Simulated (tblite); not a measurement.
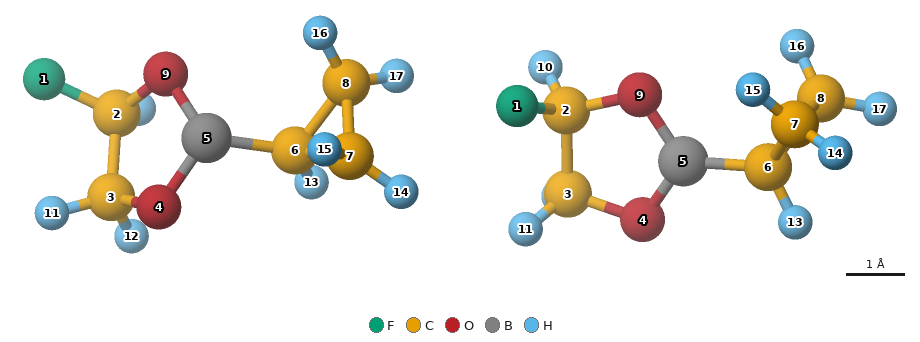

Two geometries of C$_{5}$H$_{8}$BFO$_{2}$, drawn at one scale. One is the start of a relaxation, the other its converged end. Style: ball-and-stick. Shown at a tilt.

Theory: tblite, GFN2-xTB geometry optimisation, gas phase. 

Which of the two is the end point?

Answer. The right one is the relaxed one. The energy falls by 42.5 kcal/mol in 122 geometry steps. The largest move after the best rigid fit is that of F1, 1.59 Å. By element the largest moves are F 1.59 Å, O 1.43 Å, H 1.42 Å, B 0.84 Å, C 0.66 Å. Among the contacts that change: O4–B5 1.466 → 1.363 Å, B5–O9 1.452 → 1.387 Å, B5–C6 1.605 → 1.552 Å, C7–H15 1.120 → 1.078 Å. Among the angles between lasting bonds that change: C2–O9–B5 100.4° → 109.0°, O4–B5–C6 116.8° → 124.7°, H16–C8–H17 121.7° → 114.3°.

The GFN2-xTB geometry optimisation behind this (17 atoms in its input) took 0.77 s of wall time on one thread of Arm Neoverse V1, with a peak memory of 0.18 GiB. The host was shared, so the time is rough.
